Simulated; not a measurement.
# Molecular dynamics of HfH2ClOF3 (part 1 of 5)

HfH2ClOF3, computed with RKS PBE-D4/def2-SVP.

It belongs to a series of runs on one base structure; here: dynamics from the highest image of the converged band. Figures and captions count atoms from 1; the log counts them from 0 in places.

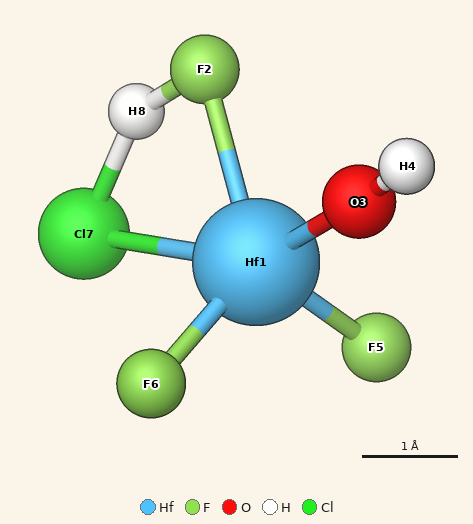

The structure as given in the input (ball-and-stick view, seen at a tilt; atoms are numbered from 1 in the order of the input). Sticks mark near contacts. Bond lengths as drawn: Cl–H 1.56 Å, Cl–Hf 2.67 Å, F–H 1.18 Å, F–Hf 1.91 to 2.14 Å, Hf–O 1.91 Å and H–O 0.97 Å.

Input file:
```yaml
crystal:
  periodic: [false, false, false]
  atoms:
    - { symbol: Hf, position_ang: [-0.317748, -0.078634, -0.099673] }
    - { symbol: F, position_ang: [-0.005375, -0.106755, 2.020615] }
    - { symbol: O, position_ang: [1.560649, -0.329715, -0.34218] }
    - { symbol: H, position_ang: [2.509835, -0.495495, -0.40753] }
    - { symbol: F, position_ang: [-0.638409, 1.586959, -0.984222] }
    - { symbol: F, position_ang: [-1.02708, -1.519804, -1.140877] }
    - { symbol: Cl, position_ang: [-2.538306, 0.030482, 1.372012] }
    - { symbol: H, position_ang: [-1.175065, -0.039138, 2.121855] }
basis:
  gaussian: { orbitals: def2-SVP }
hamiltonian:
  xc: pbe
  dispersion: d4
md:
  timestep: 0.5
  n_steps: 200
  ensemble: nve
  temperature: 300.0
  initial_velocities: maxwell_boltzmann
  seed: 5686
```

Run on 4 threads of Arm Neoverse V1, 24 GiB of memory available, shared host.

Run as:
```bash
dft run input.yaml --threads 4 --pin off --max-ram 5120MiB --backend cpu --events-out ev --progress --plain --runs-dir out
```

Log:
```
Engine: dft, aarch64-unknown-linux-gnu
Functional definition: PBE
  parameter kappa = 0.804
  parameter beta = 0.06672455060314922
  exchange = pbe_x(kappa = kappa, mu = beta*pi^2/3)
  correlation = pbe_c(beta = beta)
1212 factors; their error is unknown
mean field evaluation 1: about -24031.5026 eV, gradient 8.1e1 eV
mean field evaluation 2: about -23890.1764 eV, gradient 2.7e2 eV
mean field evaluation 4: about -24041.3372 eV, gradient 2.5e1 eV
mean field evaluation 8: about -24042.4599 eV, gradient 3.0e-1 eV
mean field evaluation 16: about -24042.3688 eV, gradient 4.5e-4 eV
mean field -24042.36875680 eV, -883.5407553096 hartree, gradient 3.0e-5 eV, S^2 0.000000; 0 other end points of the search recorded, 0 dependent functions left out
the calculation of the forces begins
reference -24042.36883244 eV, -883.5407580891 hartree; 33, 33 occupied and 83, 83 virtual orbitals, 1212 factors
md step     0: t =     0.00 fs  T =   300.0 K  F+E_penalty+E_count = -24042.52915776 eV  E_kin = 0.232668 eV  conserved = -24042.29648976 eV  (29 SCF iters)
these checks for a lower state are left out or cut short: starts, cluster_reference, orbital_swaps, neighbouring_geometries, increment
1212 factors; their error is unknown
mean field -24042.36764803 eV, -883.5407145630 hartree, gradient 9.0e-6 eV, S^2 0.000000; 0 other end points of the search recorded, 0 dependent functions left out
the calculation of the forces begins
reference -24042.36772368 eV, -883.5407173429 hartree; 33, 33 occupied and 83, 83 virtual orbitals, 1212 factors
md step     1: t =     0.50 fs  T =   298.7 K  F+E_penalty+E_count = -24042.52809542 eV  E_kin = 0.231631 eV  conserved = -24042.29646454 eV  (32 SCF iters, 3 dispersion substeps)
[... from here on the SCF iterations and repeated set-up lines of each step are left out, up to the last step ...]
md step     2: t =     1.00 fs  T =   295.0 K  F+E_penalty+E_count = -24042.52520098 eV  E_kin = 0.228788 eV  conserved = -24042.29641292 eV  (32 SCF iters, 3 dispersion substeps)
md step     3: t =     1.50 fs  T =   290.0 K  F+E_penalty+E_count = -24042.52124673 eV  E_kin = 0.224885 eV  conserved = -24042.29636195 eV  (32 SCF iters, 3 dispersion substeps)
md step     4: t =     2.00 fs  T =   284.5 K  F+E_penalty+E_count = -24042.51700052 eV  E_kin = 0.220661 eV  conserved = -24042.29633948 eV  (32 SCF iters, 3 dispersion substeps)
md step     5: t =     2.50 fs  T =   279.1 K  F+E_penalty+E_count = -24042.51280736 eV  E_kin = 0.216451 eV  conserved = -24042.29635602 eV  (32 SCF iters, 3 dispersion substeps)
md step     6: t =     3.00 fs  T =   273.4 K  F+E_penalty+E_count = -24042.50843176 eV  E_kin = 0.212034 eV  conserved = -24042.29639764 eV  (32 SCF iters, 3 dispersion substeps)
md step     7: t =     3.50 fs  T =   266.7 K  F+E_penalty+E_count = -24042.50326523 eV  E_kin = 0.206829 eV  conserved = -24042.29643574 eV  (32 SCF iters, 3 dispersion substeps)
md step     8: t =     4.00 fs  T =   258.3 K  F+E_penalty+E_count = -24042.49675627 eV  E_kin = 0.200311 eV  conserved = -24042.29644546 eV  (32 SCF iters, 3 dispersion substeps)
md step     9: t =     4.50 fs  T =   248.0 K  F+E_penalty+E_count = -24042.48878846 eV  E_kin = 0.192369 eV  conserved = -24042.29641913 eV  (32 SCF iters, 3 dispersion substeps)
md step    10: t =     5.00 fs  T =   236.5 K  F+E_penalty+E_count = -24042.47980013 eV  E_kin = 0.183432 eV  conserved = -24042.29636768 eV  (32 SCF iters, 3 dispersion substeps)
md step    11: t =     5.50 fs  T =   224.7 K  F+E_penalty+E_count = -24042.47061766 eV  E_kin = 0.174305 eV  conserved = -24042.29631259 eV  (32 SCF iters, 3 dispersion substeps)
md step    12: t =     6.00 fs  T =   213.8 K  F+E_penalty+E_count = -24042.46212063 eV  E_kin = 0.165846 eV  conserved = -24042.29627464 eV  (33 SCF iters, 3 dispersion substeps)
md step    13: t =     6.50 fs  T =   204.5 K  F+E_penalty+E_count = -24042.45490780 eV  E_kin = 0.158640 eV  conserved = -24042.29626770 eV  (33 SCF iters, 3 dispersion substeps)
md step    14: t =     7.00 fs  T =   197.0 K  F+E_penalty+E_count = -24042.44909000 eV  E_kin = 0.152799 eV  conserved = -24042.29629149 eV  (33 SCF iters, 3 dispersion substeps)
md step    15: t =     7.50 fs  T =   190.8 K  F+E_penalty+E_count = -24042.44428962 eV  E_kin = 0.147956 eV  conserved = -24042.29633353 eV  (33 SCF iters, 3 dispersion substeps)
md step    16: t =     8.00 fs  T =   185.0 K  F+E_penalty+E_count = -24042.43983920 eV  E_kin = 0.143466 eV  conserved = -24042.29637289 eV  (32 SCF iters, 3 dispersion substeps)
md step    17: t =     8.50 fs  T =   178.9 K  F+E_penalty+E_count = -24042.43511293 eV  E_kin = 0.138724 eV  conserved = -24042.29638844 eV  (33 SCF iters, 3 dispersion substeps)
md step    18: t =     9.00 fs  T =   172.1 K  F+E_penalty+E_count = -24042.42985673 eV  E_kin = 0.133487 eV  conserved = -24042.29636929 eV  (52 SCF iters, 3 dispersion substeps)
md step    19: t =     9.50 fs  T =   165.1 K  F+E_penalty+E_count = -24042.42435253 eV  E_kin = 0.128029 eV  conserved = -24042.29632318 eV  (32 SCF iters, 3 dispersion substeps)
md step    20: t =    10.00 fs  T =   158.6 K  F+E_penalty+E_count = -24042.41929706 eV  E_kin = 0.123022 eV  conserved = -24042.29627481 eV  (32 SCF iters, 3 dispersion substeps)
md step    21: t =    10.50 fs  T =   153.7 K  F+E_penalty+E_count = -24042.41542361 eV  E_kin = 0.119171 eV  conserved = -24042.29625268 eV  (32 SCF iters, 3 dispersion substeps)
md step    22: t =    11.00 fs  T =   150.6 K  F+E_penalty+E_count = -24042.41307126 eV  E_kin = 0.116801 eV  conserved = -24042.29627059 eV  (32 SCF iters, 3 dispersion substeps)
md step    23: t =    11.50 fs  T =   149.1 K  F+E_penalty+E_count = -24042.41197620 eV  E_kin = 0.115658 eV  conserved = -24042.29631802 eV  (33 SCF iters, 3 dispersion substeps)
md step    24: t =    12.00 fs  T =   148.4 K  F+E_penalty+E_count = -24042.41142840 eV  E_kin = 0.115061 eV  conserved = -24042.29636720 eV  (32 SCF iters, 3 dispersion substeps)
md step    25: t =    12.50 fs  T =   147.4 K  F+E_penalty+E_count = -24042.41069056 eV  E_kin = 0.114300 eV  conserved = -24042.29639059 eV  (32 SCF iters, 3 dispersion substeps)
md step    26: t =    13.00 fs  T =   145.7 K  F+E_penalty+E_count = -24042.40941482 eV  E_kin = 0.113038 eV  conserved = -24042.29637713 eV  (33 SCF iters, 3 dispersion substeps)
md step    27: t =    13.50 fs  T =   143.8 K  F+E_penalty+E_count = -24042.40782154 eV  E_kin = 0.111487 eV  conserved = -24042.29633454 eV  (33 SCF iters, 3 dispersion substeps)
md step    28: t =    14.00 fs  T =   142.2 K  F+E_penalty+E_count = -24042.40658182 eV  E_kin = 0.110298 eV  conserved = -24042.29628350 eV  (32 SCF iters, 3 dispersion substeps)
md step    29: t =    14.50 fs  T =   142.2 K  F+E_penalty+E_count = -24042.40649798 eV  E_kin = 0.110251 eV  conserved = -24042.29624673 eV  (33 SCF iters, 3 dispersion substeps)
md step    30: t =    15.00 fs  T =   144.3 K  F+E_penalty+E_count = -24042.40814739 eV  E_kin = 0.111907 eV  conserved = -24042.29623994 eV  (32 SCF iters, 3 dispersion substeps)
md step    31: t =    15.50 fs  T =   148.8 K  F+E_penalty+E_count = -24042.41163461 eV  E_kin = 0.115368 eV  conserved = -24042.29626665 eV  (32 SCF iters, 3 dispersion substeps)
md step    32: t =    16.00 fs  T =   155.0 K  F+E_penalty+E_count = -24042.41653694 eV  E_kin = 0.120220 eV  conserved = -24042.29631715 eV  (32 SCF iters, 3 dispersion substeps)
md step    33: t =    16.50 fs  T =   162.1 K  F+E_penalty+E_count = -24042.42206032 eV  E_kin = 0.125689 eV  conserved = -24042.29637165 eV  (33 SCF iters, 3 dispersion substeps)
md step    34: t =    17.00 fs  T =   168.8 K  F+E_penalty+E_count = -24042.42735234 eV  E_kin = 0.130945 eV  conserved = -24042.29640769 eV  (32 SCF iters, 3 dispersion substeps)
md step    35: t =    17.50 fs  T =   174.6 K  F+E_penalty+E_count = -24042.43185166 eV  E_kin = 0.135441 eV  conserved = -24042.29641078 eV  (33 SCF iters, 3 dispersion substeps)
md step    36: t =    18.00 fs  T =   179.4 K  F+E_penalty+E_count = -24042.43550871 eV  E_kin = 0.139125 eV  conserved = -24042.29638340 eV  (33 SCF iters, 3 dispersion substeps)
md step    37: t =    18.50 fs  T =   183.6 K  F+E_penalty+E_count = -24042.43874039 eV  E_kin = 0.142394 eV  conserved = -24042.29634641 eV  (32 SCF iters, 3 dispersion substeps)
md step    38: t =    19.00 fs  T =   188.0 K  F+E_penalty+E_count = -24042.44210683 eV  E_kin = 0.145779 eV  conserved = -24042.29632808 eV  (31 SCF iters, 3 dispersion substeps)
md step    39: t =    19.50 fs  T =   192.8 K  F+E_penalty+E_count = -24042.44588098 eV  E_kin = 0.149535 eV  conserved = -24042.29634611 eV  (31 SCF iters, 3 dispersion substeps)
md step    40: t =    20.00 fs  T =   197.8 K  F+E_penalty+E_count = -24042.44978262 eV  E_kin = 0.153388 eV  conserved = -24042.29639482 eV  (32 SCF iters, 3 dispersion substeps)
md step    41: t =    20.50 fs  T =   201.9 K  F+E_penalty+E_count = -24042.45306244 eV  E_kin = 0.156614 eV  conserved = -24042.29644892 eV  (33 SCF iters, 3 dispersion substeps)
md step    42: t =    21.00 fs  T =   204.2 K  F+E_penalty+E_count = -24042.45488366 eV  E_kin = 0.158403 eV  conserved = -24042.29648016 eV  (32 SCF iters, 3 dispersion substeps)
md step    43: t =    21.50 fs  T =   204.1 K  F+E_penalty+E_count = -24042.45475637 eV  E_kin = 0.158283 eV  conserved = -24042.29647360 eV  (32 SCF iters, 3 dispersion substeps)
md step    44: t =    22.00 fs  T =   201.6 K  F+E_penalty+E_count = -24042.45277385 eV  E_kin = 0.156341 eV  conserved = -24042.29643327 eV  (32 SCF iters, 3 dispersion substeps)
md step    45: t =    22.50 fs  T =   197.5 K  F+E_penalty+E_count = -24042.44955354 eV  E_kin = 0.153175 eV  conserved = -24042.29637820 eV  (32 SCF iters, 3 dispersion substeps)
md step    46: t =    23.00 fs  T =   192.9 K  F+E_penalty+E_count = -24042.44595015 eV  E_kin = 0.149619 eV  conserved = -24042.29633090 eV  (32 SCF iters, 3 dispersion substeps)
md step    47: t =    23.50 fs  T =   188.8 K  F+E_penalty+E_count = -24042.44270235 eV  E_kin = 0.146394 eV  conserved = -24042.29630842 eV  (32 SCF iters, 3 dispersion substeps)
md step    48: t =    24.00 fs  T =   185.5 K  F+E_penalty+E_count = -24042.44016192 eV  E_kin = 0.143845 eV  conserved = -24042.29631655 eV  (32 SCF iters, 3 dispersion substeps)
md step    49: t =    24.50 fs  T =   182.9 K  F+E_penalty+E_count = -24042.43820172 eV  E_kin = 0.141853 eV  conserved = -24042.29634849 eV  (32 SCF iters, 3 dispersion substeps)
md step    50: t =    25.00 fs  T =   180.4 K  F+E_penalty+E_count = -24042.43632811 eV  E_kin = 0.139942 eV  conserved = -24042.29638635 eV  (32 SCF iters, 3 dispersion substeps)
md step    51: t =    25.50 fs  T =   177.4 K  F+E_penalty+E_count = -24042.43396001 eV  E_kin = 0.137551 eV  conserved = -24042.29640876 eV  (52 SCF iters, 3 dispersion substeps)
md step    52: t =    26.00 fs  T =   173.2 K  F+E_penalty+E_count = -24042.43076251 eV  E_kin = 0.134362 eV  conserved = -24042.29640034 eV  (32 SCF iters, 3 dispersion substeps)
md step    53: t =    26.50 fs  T =   168.3 K  F+E_penalty+E_count = -24042.42687923 eV  E_kin = 0.130517 eV  conserved = -24042.29636174 eV  (32 SCF iters, 3 dispersion substeps)
md step    54: t =    27.00 fs  T =   163.2 K  F+E_penalty+E_count = -24042.42291496 eV  E_kin = 0.126602 eV  conserved = -24042.29631255 eV  (32 SCF iters, 3 dispersion substeps)
md step    55: t =    27.50 fs  T =   159.0 K  F+E_penalty+E_count = -24042.41962970 eV  E_kin = 0.123347 eV  conserved = -24042.29628254 eV  (31 SCF iters, 3 dispersion substeps)
md step    56: t =    28.00 fs  T =   156.3 K  F+E_penalty+E_count = -24042.41748468 eV  E_kin = 0.121191 eV  conserved = -24042.29629365 eV  (31 SCF iters, 3 dispersion substeps)
md step    57: t =    28.50 fs  T =   154.7 K  F+E_penalty+E_count = -24042.41631146 eV  E_kin = 0.119966 eV  conserved = -24042.29634506 eV  (31 SCF iters, 3 dispersion substeps)
md step    58: t =    29.00 fs  T =   153.3 K  F+E_penalty+E_count = -24042.41532679 eV  E_kin = 0.118914 eV  conserved = -24042.29641309 eV  (32 SCF iters, 3 dispersion substeps)
md step    59: t =    29.50 fs  T =   150.9 K  F+E_penalty+E_count = -24042.41349441 eV  E_kin = 0.117029 eV  conserved = -24042.29646585 eV  (31 SCF iters, 3 dispersion substeps)
md step    60: t =    30.00 fs  T =   146.4 K  F+E_penalty+E_count = -24042.41001444 eV  E_kin = 0.113533 eV  conserved = -24042.29648122 eV  (31 SCF iters, 3 dispersion substeps)
md step    61: t =    30.50 fs  T =   139.5 K  F+E_penalty+E_count = -24042.40466939 eV  E_kin = 0.108214 eV  conserved = -24042.29645587 eV  (31 SCF iters, 3 dispersion substeps)
md step    62: t =    31.00 fs  T =   130.8 K  F+E_penalty+E_count = -24042.39788283 eV  E_kin = 0.101480 eV  conserved = -24042.29640259 eV  (32 SCF iters, 3 dispersion substeps)
md step    63: t =    31.50 fs  T =   121.4 K  F+E_penalty+E_count = -24042.39052115 eV  E_kin = 0.094179 eV  conserved = -24042.29634193 eV  (32 SCF iters, 3 dispersion substeps)
md step    64: t =    32.00 fs  T =   112.5 K  F+E_penalty+E_count = -24042.38356924 eV  E_kin = 0.087276 eV  conserved = -24042.29629309 eV  (32 SCF iters, 3 dispersion substeps)
md step    65: t =    32.50 fs  T =   105.2 K  F+E_penalty+E_count = -24042.37782153 eV  E_kin = 0.081553 eV  conserved = -24042.29626831 eV  (32 SCF iters, 3 dispersion substeps)
md step    66: t =    33.00 fs  T =    99.8 K  F+E_penalty+E_count = -24042.37368528 eV  E_kin = 0.077415 eV  conserved = -24042.29627004 eV  (33 SCF iters, 3 dispersion substeps)
md step    67: t =    33.50 fs  T =    96.5 K  F+E_penalty+E_count = -24042.37114378 eV  E_kin = 0.074853 eV  conserved = -24042.29629074 eV  (33 SCF iters, 3 dispersion substeps)
md step    68: t =    34.00 fs  T =    94.9 K  F+E_penalty+E_count = -24042.36988006 eV  E_kin = 0.073564 eV  conserved = -24042.29631569 eV  (32 SCF iters, 3 dispersion substeps)
md step    69: t =    34.50 fs  T =    94.4 K  F+E_penalty+E_count = -24042.36951060 eV  E_kin = 0.073181 eV  conserved = -24042.29632973 eV  (31 SCF iters, 3 dispersion substeps)
md step    70: t =    35.00 fs  T =    94.8 K  F+E_penalty+E_count = -24042.36981903 eV  E_kin = 0.073493 eV  conserved = -24042.29632632 eV  (31 SCF iters, 3 dispersion substeps)
md step    71: t =    35.50 fs  T =    96.1 K  F+E_penalty+E_count = -24042.37085048 eV  E_kin = 0.074537 eV  conserved = -24042.29631367 eV  (31 SCF iters, 3 dispersion substeps)
md step    72: t =    36.00 fs  T =    98.6 K  F+E_penalty+E_count = -24042.37278079 eV  E_kin = 0.076470 eV  conserved = -24042.29631107 eV  (32 SCF iters, 3 dispersion substeps)
md step    73: t =    36.50 fs  T =   102.2 K  F+E_penalty+E_count = -24042.37562276 eV  E_kin = 0.079288 eV  conserved = -24042.29633525 eV  (33 SCF iters, 3 dispersion substeps)
md step    74: t =    37.00 fs  T =   106.5 K  F+E_penalty+E_count = -24042.37897845 eV  E_kin = 0.082593 eV  conserved = -24042.29638573 eV  (33 SCF iters, 3 dispersion substeps)
md step    75: t =    37.50 fs  T =   110.4 K  F+E_penalty+E_count = -24042.38205299 eV  E_kin = 0.085611 eV  conserved = -24042.29644215 eV  (32 SCF iters, 3 dispersion substeps)
md step    76: t =    38.00 fs  T =   112.8 K  F+E_penalty+E_count = -24042.38396766 eV  E_kin = 0.087491 eV  conserved = -24042.29647633 eV  (32 SCF iters, 3 dispersion substeps)
md step    77: t =    38.50 fs  T =   113.1 K  F+E_penalty+E_count = -24042.38419172 eV  E_kin = 0.087722 eV  conserved = -24042.29646948 eV  (33 SCF iters, 3 dispersion substeps)
md step    78: t =    39.00 fs  T =   111.4 K  F+E_penalty+E_count = -24042.38283355 eV  E_kin = 0.086411 eV  conserved = -24042.29642212 eV  (32 SCF iters, 3 dispersion substeps)
md step    79: t =    39.50 fs  T =   108.7 K  F+E_penalty+E_count = -24042.38063789 eV  E_kin = 0.084286 eV  conserved = -24042.29635183 eV  (33 SCF iters, 3 dispersion substeps)
md step    80: t =    40.00 fs  T =   106.3 K  F+E_penalty+E_count = -24042.37871478 eV  E_kin = 0.082431 eV  conserved = -24042.29628368 eV  (32 SCF iters, 3 dispersion substeps)
md step    81: t =    40.50 fs  T =   105.6 K  F+E_penalty+E_count = -24042.37814546 eV  E_kin = 0.081906 eV  conserved = -24042.29623968 eV  (32 SCF iters, 3 dispersion substeps)
md step    82: t =    41.00 fs  T =   107.5 K  F+E_penalty+E_count = -24042.37963145 eV  E_kin = 0.083400 eV  conserved = -24042.29623141 eV  (32 SCF iters, 3 dispersion substeps)
md step    83: t =    41.50 fs  T =   112.2 K  F+E_penalty+E_count = -24042.38330709 eV  E_kin = 0.087050 eV  conserved = -24042.29625701 eV  (32 SCF iters, 3 dispersion substeps)
md step    84: t =    42.00 fs  T =   119.2 K  F+E_penalty+E_count = -24042.38876670 eV  E_kin = 0.092464 eV  conserved = -24042.29630226 eV  (53 SCF iters, 3 dispersion substeps)
md step    85: t =    42.50 fs  T =   127.6 K  F+E_penalty+E_count = -24042.39528852 eV  E_kin = 0.098943 eV  conserved = -24042.29634591 eV  (32 SCF iters, 3 dispersion substeps)
md step    86: t =    43.00 fs  T =   136.4 K  F+E_penalty+E_count = -24042.40216876 eV  E_kin = 0.105800 eV  conserved = -24042.29636876 eV  (32 SCF iters, 3 dispersion substeps)
md step    87: t =    43.50 fs  T =   145.3 K  F+E_penalty+E_count = -24042.40902039 eV  E_kin = 0.112656 eV  conserved = -24042.29636414 eV  (32 SCF iters, 3 dispersion substeps)
md step    88: t =    44.00 fs  T =   154.1 K  F+E_penalty+E_count = -24042.41587607 eV  E_kin = 0.119532 eV  conserved = -24042.29634399 eV  (31 SCF iters, 3 dispersion substeps)
md step    89: t =    44.50 fs  T =   163.3 K  F+E_penalty+E_count = -24042.42300803 eV  E_kin = 0.126674 eV  conserved = -24042.29633410 eV  (31 SCF iters, 3 dispersion substeps)
md step    90: t =    45.00 fs  T =   173.0 K  F+E_penalty+E_count = -24042.43054314 eV  E_kin = 0.134185 eV  conserved = -24042.29635805 eV  (31 SCF iters, 3 dispersion substeps)
md step    91: t =    45.50 fs  T =   182.7 K  F+E_penalty+E_count = -24042.43811653 eV  E_kin = 0.141697 eV  conserved = -24042.29641921 eV  (32 SCF iters, 3 dispersion substeps)
md step    92: t =    46.00 fs  T =   191.3 K  F+E_penalty+E_count = -24042.44482777 eV  E_kin = 0.148333 eV  conserved = -24042.29649524 eV  (31 SCF iters, 3 dispersion substeps)
md step    93: t =    46.50 fs  T =   197.3 K  F+E_penalty+E_count = -24042.44958127 eV  E_kin = 0.153032 eV  conserved = -24042.29654953 eV  (31 SCF iters, 3 dispersion substeps)
md step    94: t =    47.00 fs  T =   200.0 K  F+E_penalty+E_count = -24042.45163631 eV  E_kin = 0.155084 eV  conserved = -24042.29655210 eV  (32 SCF iters, 3 dispersion substeps)
md step    95: t =    47.50 fs  T =   199.3 K  F+E_penalty+E_count = -24042.45105629 eV  E_kin = 0.154561 eV  conserved = -24042.29649530 eV  (33 SCF iters, 3 dispersion substeps)
md step    96: t =    48.00 fs  T =   196.5 K  F+E_penalty+E_count = -24042.44881647 eV  E_kin = 0.152419 eV  conserved = -24042.29639719 eV  (32 SCF iters, 3 dispersion substeps)
md step    97: t =    48.50 fs  T =   193.7 K  F+E_penalty+E_count = -24042.44651573 eV  E_kin = 0.150223 eV  conserved = -24042.29629314 eV  (33 SCF iters, 3 dispersion substeps)
md step    98: t =    49.00 fs  T =   192.9 K  F+E_penalty+E_count = -24042.44581799 eV  E_kin = 0.149595 eV  conserved = -24042.29622284 eV  (33 SCF iters, 3 dispersion substeps)
md step    99: t =    49.50 fs  T =   195.5 K  F+E_penalty+E_count = -24042.44784129 eV  E_kin = 0.151628 eV  conserved = -24042.29621312 eV  (33 SCF iters, 3 dispersion substeps)
md step   100: t =    50.00 fs  T =   201.8 K  F+E_penalty+E_count = -24042.45273824 eV  E_kin = 0.156470 eV  conserved = -24042.29626830 eV  (30 SCF iters, 3 dispersion substeps)
md step   101: t =    50.50 fs  T =   210.5 K  F+E_penalty+E_count = -24042.45963125 eV  E_kin = 0.163264 eV  conserved = -24042.29636751 eV  (31 SCF iters, 3 dispersion substeps)
md step   102: t =    51.00 fs  T =   219.8 K  F+E_penalty+E_count = -24042.46693792 eV  E_kin = 0.170465 eV  conserved = -24042.29647284 eV  (32 SCF iters, 3 dispersion substeps)
```

Cost: the PBE-D4/def2-SVP dynamics run behind this (8 atoms in its input) took 5.1 min of wall time on 4 threads of Arm Neoverse V1. The machine was shared with other jobs. The program was a development build.
